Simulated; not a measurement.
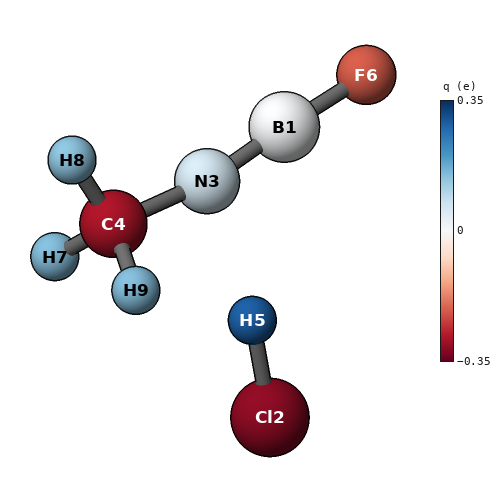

Atoms are coloured by their Mulliken charges. Computed geometry: PBE0-D4/def2-TZVP optimisation. Level of theory: RKS PBE0-D4/def2-TZVP.

> Which atom carries the highest charge (most positive or least negative)?

H5 (0.29 e).

> And the lowest?

Cl2 (−0.31 e).

Give the Mulliken charges atom by atom.

```csv
atom,value (e)
B1,0.01
Cl2,−0.31
N3,0.06
C4,−0.28
H5,0.29
F6,−0.21
H7,0.15
H8,0.14
H9,0.15
```

Mulliken values depend strongly on the basis set and can even reverse the polarity of a bond.

Timing: the PBE0-D4/def2-TZVP run behind this (9 atoms in its input) needed 42 s of wall time on 4 threads (processor not recorded). The program was a development build.
